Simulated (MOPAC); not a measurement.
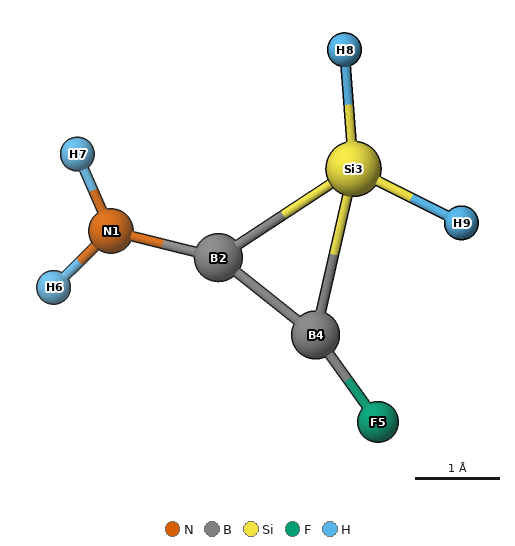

Fig. 1: The input geometry (ball-and-stick view, seen at a tilt; atoms are numbered from 1 in the order of the input).

## B2SiNH4F: frequency calculation (part 1 of 2)

- system: B2SiNH4F, SMILES NB1[SiH2]B1F
- method: PM7, closed shell, dispersion built in (MOPAC 23.2.5)

The geometry was optimised with PM7.

### The input (input.mop)
```
PM7 FORCE AUX(PRECISION=6) THREADS=1
frequencies of B2FH4NSi
NB1[SiH2]B1F
N      0.040043 1    -0.193781 1     0.034779 1
B      1.330531 1     0.214942 1     0.119069 1
Si     2.255082 1     2.009890 1     0.020785 1
B      2.802654 1     0.026014 1     0.284674 1
F      3.961869 1    -0.486832 1     0.452742 1
H     -0.245180 1    -1.151945 1     0.108547 1
H     -0.756158 1     0.397324 1    -0.106749 1
H      1.477952 1     3.201082 1    -0.181764 1
H      3.707058 1     2.133942 1     0.150800 1
```

Command:
```bash
mopac input.mop
```

### Log
```
MOPAC v23.2.5
PM7 CALCULATION RESULTS

 *  PM7        - The PM7 Hamiltonian to be used
 *  FORCE      - FORCE CALCULATION SPECIFIED
 *  THREADS=1  - MULTI-THREADING NOT USED
 *  AUX        - OUTPUT AUXILIARY INFORMATION
PM7 FORCE AUX(PRECISION=6) THREADS=1
 frequencies of B2FH4NSi
 NB1[SiH2]B1F
   ATOM   CHEMICAL          X               Y               Z
  NUMBER   SYMBOL      (ANGSTROMS)     (ANGSTROMS)     (ANGSTROMS)

     1       N          0.04004300  *  -0.19378100  *   0.03477900  *
     2       B          1.33053100  *   0.21494200  *   0.11906900  *
     3      Si          2.25508200  *   2.00989000  *   0.02078500  *
     4       B          2.80265400  *   0.02601400  *   0.28467400  *
     5       F          3.96186900  *  -0.48683200  *   0.45274200  *
     6       H         -0.24518000  *  -1.15194500  *   0.10854700  *
     7       H         -0.75615800  *   0.39732400  *  -0.10674900  *
     8       H          1.47795200  *   3.20108200  *  -0.18176400  *
     9       H          3.70705800  *   2.13394200  *   0.15080000  *

          CARTESIAN COORDINATES

    NO.       ATOM           X           Y           Z

     1         N          0.0400     -0.1938      0.0348
     2         B          1.3305      0.2149      0.1191
     3        Si          2.2551      2.0099      0.0208
     4         B          2.8027      0.0260      0.2847
     5         F          3.9619     -0.4868      0.4527
     6         H         -0.2452     -1.1519      0.1085
     7         H         -0.7562      0.3973     -0.1067
     8         H          1.4780      3.2011     -0.1818
     9         H          3.7071      2.1339      0.1508

           Empirical Formula: H4 N B2 Si F  =     9 atoms

      MOLECULAR POINT GROUP   :   Cs

      RHF CALCULATION, NO. OF DOUBLY OCCUPIED LEVELS = 13

          HEAT OF FORMATION =     -57.747010 KCALS/MOLE

          CARTESIAN COORDINATE DERIVATIVES

   NUMBER  ATOM         X            Y            Z

     1       N      0.003446    -0.000985    -0.015568
     2       B     -0.013475     0.003788     0.004543
     3      Si     -0.022459     0.026405     0.008688
     4       B     -0.000970     0.020715     0.006300
     5       F     -0.025740    -0.009003    -0.013590
     6       H      0.010423    -0.001725     0.011353
     7       H     -0.016228    -0.026893     0.000441
     8       H      0.041007    -0.032747    -0.010017
     9       H      0.023994     0.020444     0.007850

 DIPOLE           X         Y         Z       TOTAL
 POINT-CHG.    -2.607    -1.850     0.001     3.197
 HYBRID        -0.130    -0.198     0.000     0.237
 SUM           -2.738    -2.048     0.001     3.419

          GRADIENT NORM =   0.09102

          MOLECULAR WEIGHT =   86.74

          ROTATIONAL CONSTANTS IN CM(-1)

          A =    0.16054244   B =    0.10777557   C =    0.06448525

           PRINCIPAL MOMENTS OF INERTIA IN UNITS OF 10**(-40)*GRAM-CM**2

          A =      174.3636   B =      259.7319   C =      434.0954

          ORIENTATION OF MOLECULE IN FORCE CALCULATION

    NO.       ATOM         X         Y         Z

     1          N      -2.2707   -0.1114    0.0000
     2          B      -0.9144   -0.1114    0.0000
     3         Si       0.5001    1.3327    0.0000
     4          B       0.4397   -0.7413    0.0003
     5          F       1.3985   -1.5873   -0.0003
     6          H      -2.8262   -0.9458    0.0008
     7          H      -2.8589    0.6993   -0.0004
     8          H       0.1071    2.7145    0.0000
     9          H       1.9271    1.0099   -0.0002

    FIRST DERIVATIVES WILL BE USED IN THE CALCULATION OF SECOND DERIVATIVES

          ESTIMATED TIME TO COMPLETE CALCULATION =        0.63 SECONDS

    FOR POINT-GROUP Cs   THERE ARE   2 UNIQUE SYMMETRY FUNCTIONS.

 STEP:   1 TIME =     0.01 SECS, INTEGRAL =      0.01 TIME LEFT: 172799.98
 STEP:   2 TIME =     0.01 SECS, INTEGRAL =      0.02 TIME LEFT: 172799.96
 STEP:   3 TIME =     0.01 SECS, INTEGRAL =      0.03 TIME LEFT: 172799.96
 STEP:   4 TIME =     0.02 SECS, INTEGRAL =      0.05 TIME LEFT: 172799.94
 STEP:   5 TIME =     0.02 SECS, INTEGRAL =      0.07 TIME LEFT: 172799.92
 STEP:   6 TIME =     0.02 SECS, INTEGRAL =      0.09 TIME LEFT: 172799.90
 STEP:   7 TIME =     0.01 SECS, INTEGRAL =      0.10 TIME LEFT: 172799.89
 STEP:   8 TIME =     0.01 SECS, INTEGRAL =      0.11 TIME LEFT: 172799.88
 STEP:   9 TIME =     0.02 SECS, INTEGRAL =      0.12 TIME LEFT: 172799.87
 STEP:  10 TIME =     0.01 SECS, INTEGRAL =      0.13 TIME LEFT: 172799.86
 STEP:  11 TIME =     0.01 SECS, INTEGRAL =      0.14 TIME LEFT: 172799.84
 STEP:  12 TIME =     0.02 SECS, INTEGRAL =      0.16 TIME LEFT: 172799.83
 STEP:  13 TIME =     0.01 SECS, INTEGRAL =      0.17 TIME LEFT: 172799.82
 STEP:  14 TIME =     0.01 SECS, INTEGRAL =      0.18 TIME LEFT: 172799.80
 STEP:  15 TIME =     0.02 SECS, INTEGRAL =      0.20 TIME LEFT: 172799.79
 STEP:  16 TIME =     0.01 SECS, INTEGRAL =      0.21 TIME LEFT: 172799.78
 STEP:  17 TIME =     0.01 SECS, INTEGRAL =      0.22 TIME LEFT: 172799.77
 STEP:  18 TIME =     0.02 SECS, INTEGRAL =      0.24 TIME LEFT: 172799.75
 STEP:  19 TIME =     0.02 SECS, INTEGRAL =      0.26 TIME LEFT: 172799.73
 STEP:  20 TIME =     0.02 SECS, INTEGRAL =      0.27 TIME LEFT: 172799.71
 STEP:  21 TIME =     0.02 SECS, INTEGRAL =      0.29 TIME LEFT: 172799.70
 STEP:  22 TIME =     0.02 SECS, INTEGRAL =      0.31 TIME LEFT: 172799.68
 STEP:  23 TIME =     0.01 SECS, INTEGRAL =      0.32 TIME LEFT: 172799.67
 STEP:  24 TIME =     0.02 SECS, INTEGRAL =      0.34 TIME LEFT: 172799.65
 STEP:  25 TIME =     0.02 SECS, INTEGRAL =      0.35 TIME LEFT: 172799.64
 STEP:  26 TIME =     0.01 SECS, INTEGRAL =      0.36 TIME LEFT: 172799.62
 STEP:  27 TIME =     0.02 SECS, INTEGRAL =      0.38 TIME LEFT: 172799.61

(To convert to Hartree/Bohr^2, multiply by (10^(-21) x N x a0^2)/(4.184 x 627.51) =  0.0642)

           FORCE MATRIX IN MILLIDYNES/ANGSTROM

                  N  1       B  2      Si  3       B  4       F  5       H  6
 ------------------------------------------------------------------------------
     N    1  11.289193
     B    2   5.037711   9.350097
    Si    3   0.434140   1.225809   6.505591
     B    4   0.504698   2.559688   1.016082   9.244202
     F    5   0.048659   0.388676   0.289263   6.161548   6.686542
     H    6   3.776009   0.757867   0.071059   0.111836   0.021550   4.476907
     H    7   3.807295   0.687590   0.074549   0.123212   0.019193   0.665389
     H    8   0.016443   0.195554   3.131824   0.059014   0.018466   0.021981
     H    9   0.029070   0.234525   2.825018   0.308339   0.149298   0.019404

                  H  7       H  8       H  9
 ------------------------------------------
     H    7   4.483278
     H    8   0.008849   3.224234
     H    9   0.001271   0.177349   2.997016

          HEAT OF FORMATION =     -57.747010 KCALS/MOLE

          ZERO POINT ENERGY      30.625 KCAL/MOL

         NOTE: SYSTEM IS NOT A GROUND STATE, THEREFORE ZERO POINT
         ENERGY IS NOT MEANINGFULL. ZERO POINT ENERGY PRINTED
         DOES NOT INCLUDE THE  1 IMAGINARY FREQUENCIES

           NORMAL COORDINATE ANALYSIS (Total motion = 1 Angstrom)

   Root No.       1         2         3         4         5         6         7         8

                 1 A"      1 A'      2 A"      2 A'      3 A'      3 A"      4 A'      4 A"

                -417.6     142.6     222.9     251.7     318.4     373.9     489.1     516.7

           1    0.0000   -0.0172   -0.0000   -0.0563    0.0311   -0.0000   -0.0083    0.0000
           2   -0.0000    0.0665    0.0000   -0.0863   -0.0327    0.0000    0.0126   -0.0000
           3    0.0031    0.0000   -0.0722   -0.0000   -0.0000   -0.0318   -0.0000    0.0072
           4    0.0000   -0.0141    0.0000   -0.0559    0.0301    0.0000   -0.0160   -0.0000
           5   -0.0000   -0.0433   -0.0000    0.0341   -0.0018   -0.0000   -0.0673    0.0000
           6    0.0536    0.0000    0.1451    0.0000   -0.0000    0.1275   -0.0000   -0.0442
           7   -0.0000    0.0051   -0.0000    0.0896    0.0246   -0.0000    0.0097    0.0000
           8    0.0000   -0.0441    0.0000   -0.0336    0.0381    0.0000   -0.0453   -0.0000
           9   -0.0042   -0.0000   -0.0141   -0.0000   -0.0000   -0.0030    0.0000    0.0039
          10   -0.0000   -0.0571    0.0000   -0.0651   -0.0415   -0.0000    0.1012    0.0000
          11    0.0000   -0.0672   -0.0000    0.0407   -0.0313    0.0000    0.1572   -0.0000
          12   -0.0520    0.0000    0.1907    0.0000    0.0000   -0.0804   -0.0000    0.0640
          13   -0.0000    0.0546   -0.0000   -0.0285   -0.0452    0.0000   -0.0420   -0.0000
          14    0.0000    0.0612    0.0000    0.0877   -0.0241   -0.0000    0.0013    0.0000
          15   -0.0021    0.0000   -0.0911    0.0000    0.0000    0.0229   -0.0000   -0.0114
          16   -0.0000   -0.0859   -0.0000    0.0253    0.0593   -0.0000   -0.0869   -0.0000
          17    0.0000    0.1123    0.0000   -0.1415   -0.0523    0.0000    0.0650    0.0000
          18   -0.0920    0.0000   -0.0096   -0.0000   -0.0000   -0.2963   -0.0000   -0.2975
          19    0.0000    0.0492   -0.0000   -0.1314    0.0062    0.0000    0.0641    0.0000
          20   -0.0000    0.1154    0.0000   -0.1425   -0.0515   -0.0000    0.0690   -0.0000
          21    0.0404    0.0000   -0.3074    0.0000   -0.0000    0.0874   -0.0000    0.3322
          22   -0.0000   -0.1746   -0.0000    0.1365   -0.2823    0.0000   -0.3019   -0.0000
          23    0.0000   -0.0929    0.0000   -0.0197   -0.0463   -0.0000   -0.1346    0.0000
          24   -0.3022   -0.0000   -0.1446   -0.0000    0.0000    0.0738    0.0000   -0.1700
          25    0.0000    0.0431   -0.0000    0.0895    0.0725   -0.0000    0.0456   -0.0000
          26   -0.0000    0.2019    0.0000   -0.0173    0.3516    0.0000    0.0971    0.0000
          27    0.4504   -0.0000   -0.0252   -0.0000    0.0000   -0.2769    0.0000   -0.0697

   Root No.       9        10        11        12        13        14        15        16

                 5 A'      5 A"      6 A'      7 A'      6 A"      8 A'      9 A'     10 A'

                 550.9     594.3     615.8     763.3     884.8    1049.9    1293.8    1465.9

           1    0.0869    0.0000    0.0992   -0.0155   -0.0000    0.0010   -0.1522   -0.1338
           2    0.0139   -0.0000   -0.0099    0.0009    0.0000    0.0771    0.0021    0.0004
           3   -0.0000    0.0009   -0.0000    0.0000   -0.0885   -0.0000   -0.0000    0.0000
           4    0.0688    0.0000    0.0538   -0.0009    0.0000   -0.0074    0.2071    0.2933
           5    0.1660   -0.0000   -0.1129   -0.0068   -0.0000   -0.0814    0.0069   -0.0402
           6    0.0000    0.0114   -0.0000   -0.0000    0.0345   -0.0000   -0.0000   -0.0000
           7   -0.0509   -0.0000   -0.0132   -0.0171   -0.0000    0.0020   -0.0008   -0.0059
           8   -0.0892    0.0000   -0.0008   -0.0167    0.0000    0.0039   -0.0002   -0.0072
           9   -0.0000   -0.0381   -0.0000    0.0000   -0.0006    0.0000   -0.0000    0.0000
          10   -0.0142    0.0000   -0.0544    0.0238   -0.0000    0.0056    0.1832   -0.2172
          11    0.0179   -0.0000    0.0042    0.0204   -0.0000    0.0044   -0.1532    0.1779
          12    0.0000    0.0307    0.0000   -0.0000    0.0000    0.0000   -0.0000    0.0000
          13   -0.0243   -0.0000   -0.0727    0.0000    0.0000   -0.0041   -0.0956    0.0687
          14    0.0295    0.0000    0.0662   -0.0144   -0.0000    0.0027    0.0842   -0.0631
          15    0.0000   -0.0027    0.0000   -0.0000    0.0001    0.0000    0.0000   -0.0000
          16    0.2469   -0.0000   -0.0099   -0.0235    0.0000    0.3517   -0.0986   -0.0345
          17   -0.0958    0.0000    0.0622    0.0070   -0.0000   -0.1964   -0.0009   -0.0311
          18   -0.0000   -0.1335    0.0000    0.0000    0.4165   -0.0000   -0.0000    0.0000
          19   -0.0592    0.0000    0.1944   -0.0063    0.0000   -0.3386   -0.1202   -0.0422
          20   -0.0990   -0.0000    0.0661    0.0065   -0.0000   -0.2048   -0.0030    0.0257
          21   -0.0000    0.1105   -0.0000   -0.0000    0.4507    0.0000   -0.0000    0.0000
          22   -0.0864    0.0000    0.2157    0.3959   -0.0000    0.0161   -0.0208    0.0059
          23   -0.0961   -0.0000    0.0618    0.1072    0.0000    0.0067   -0.0046   -0.0054
          24   -0.0000    0.4166   -0.0000   -0.0000   -0.0004   -0.0000   -0.0000    0.0000
          25   -0.0165    0.0000   -0.0327    0.0816    0.0000   -0.0003   -0.0064   -0.0152
          26    0.0567   -0.0000   -0.1118    0.4569   -0.0000   -0.0087   -0.0328   -0.0814
          27    0.0000    0.2555   -0.0000    0.0000    0.0086    0.0000    0.0000   -0.0000

   Root No.      17        18        19        20        21

                11 A'     12 A'     13 A'     14 A'     15 A'

                1673.9    2278.9    2368.4    2754.7    2812.5

           1   -0.0455    0.0002    0.0001    0.0010   -0.0331
           2   -0.0012    0.0001    0.0002   -0.0508    0.0000
           3    0.0000    0.0000   -0.0000   -0.0000   -0.0000
           4   -0.0152   -0.0007   -0.0000   -0.0003   -0.0061
           5   -0.0001   -0.0004   -0.0008   -0.0037   -0.0008
           6    0.0000    0.0000   -0.0000   -0.0000   -0.0000
           7    0.0001   -0.0271    0.0119    0.0001    0.0001
           8    0.0006    0.0034   -0.0302   -0.0001    0.0002
           9   -0.0000    0.0000   -0.0000    0.0000    0.0000
          10    0.0054   -0.0033    0.0003   -0.0003    0.0001
          11   -0.0040   -0.0042    0.0010    0.0004    0.0002
          12    0.0000   -0.0000    0.0000    0.0000   -0.0000
          13   -0.0011    0.0000   -0.0000    0.0001    0.0001
          14    0.0011    0.0004    0.0000   -0.0001   -0.0001
          15    0.0000   -0.0000    0.0000    0.0000   -0.0000
          16    0.3794    0.0003   -0.0000    0.2847    0.2492
          17   -0.2592   -0.0002    0.0003    0.3813    0.4049
          18   -0.0000    0.0000    0.0000   -0.0000   -0.0000
          19    0.3745    0.0004    0.0010   -0.2957    0.2691
          20    0.2798    0.0005   -0.0016    0.3621   -0.4013
          21   -0.0000    0.0000   -0.0000    0.0000   -0.0000
          22    0.0016   -0.0429   -0.2367    0.0002    0.0000
          23    0.0013    0.1043    0.8302    0.0010   -0.0010
          24   -0.0000    0.0000    0.0001    0.0000    0.0000
          25   -0.0003    0.8375   -0.0996    0.0000    0.0005
          26    0.0014   -0.1577    0.0091    0.0004    0.0003
          27   -0.0000   -0.0001    0.0000    0.0000    0.0000

           MASS-WEIGHTED COORDINATE ANALYSIS (NORMAL COORDINATES)

   Root No.       1         2         3         4         5         6         7         8

                 1 A"      1 A'      2 A"      2 A'      3 A'      3 A"      4 A'      4 A"

                -417.6     142.6     222.9     251.7     318.4     373.9     489.1     516.7

           1    0.0000   -0.0936   -0.0000   -0.2412    0.1845   -0.0000   -0.0378    0.0000
           2   -0.0000    0.3616    0.0000   -0.3695   -0.1945    0.0000    0.0577   -0.0000
           3    0.0188    0.0001   -0.2740   -0.0000   -0.0000   -0.1778   -0.0000    0.0488
           4    0.0000   -0.0675    0.0000   -0.2102    0.1572    0.0000   -0.0641   -0.0000
           5   -0.0000   -0.2069   -0.0000    0.1282   -0.0094   -0.0000   -0.2704    0.0000
           6    0.2906    0.0000    0.4834    0.0000   -0.0000    0.6256   -0.0000   -0.2636
           7   -0.0000    0.0392   -0.0000    0.5434    0.2073   -0.0000    0.0631    0.0000
           8    0.0000   -0.3394    0.0000   -0.2036    0.3209    0.0000   -0.2933   -0.0000
           9   -0.0368   -0.0001   -0.0758   -0.0000   -0.0000   -0.0237    0.0000    0.0372
          10   -0.0000   -0.2725    0.0000   -0.2448   -0.2168   -0.0000    0.4069    0.0000
          11    0.0000   -0.3210   -0.0000    0.1532   -0.1632    0.0000    0.6318   -0.0000
          12   -0.2820    0.0000    0.6352    0.0000    0.0000   -0.3944   -0.0000    0.3818
          13   -0.0000    0.3456   -0.0000   -0.1421   -0.3125    0.0000   -0.2239   -0.0000
          14    0.0000    0.3872    0.0000    0.4375   -0.1668   -0.0000    0.0072    0.0000
          15   -0.0148    0.0000   -0.4023    0.0000    0.0000    0.1493   -0.0000   -0.0903
          16   -0.0000   -0.1253   -0.0000    0.0291    0.0946   -0.0000   -0.1067   -0.0000
          17    0.0000    0.1637    0.0000   -0.1626   -0.0834    0.0000    0.0798    0.0000
          18   -0.1524    0.0000   -0.0098   -0.0000   -0.0000   -0.4440   -0.0000   -0.5423
          19    0.0000    0.0718   -0.0000   -0.1509    0.0099    0.0000    0.0787    0.0000
          20   -0.0000    0.1682    0.0000   -0.1637   -0.0821   -0.0000    0.0847   -0.0000
          21    0.0669    0.0000   -0.3128    0.0000   -0.0000    0.1310   -0.0000    0.6055
          22   -0.0000   -0.2545   -0.0000    0.1568   -0.4500    0.0000   -0.3706   -0.0000
          23    0.0000   -0.1355    0.0000   -0.0226   -0.0739   -0.0000   -0.1652    0.0000
          24   -0.5003   -0.0000   -0.1471   -0.0000    0.0000    0.1106    0.0000   -0.3098
          25    0.0000    0.0629   -0.0000    0.1027    0.1156   -0.0000    0.0560   -0.0000
          26   -0.0000    0.2944    0.0000   -0.0199    0.5605    0.0000    0.1192    0.0000
          27    0.7457   -0.0000   -0.0256   -0.0000    0.0000   -0.4149    0.0000   -0.1270

   Root No.       9        10        11        12        13        14        15        16

                 5 A'      5 A"      6 A'      7 A'      6 A"      8 A'      9 A'     10 A'
```

The MOPAC run behind this (9 atoms in its input) took 0.49 s (wall time) on one thread of AMD EPYC 7R43 (Zen 3). The host was shared with other jobs.
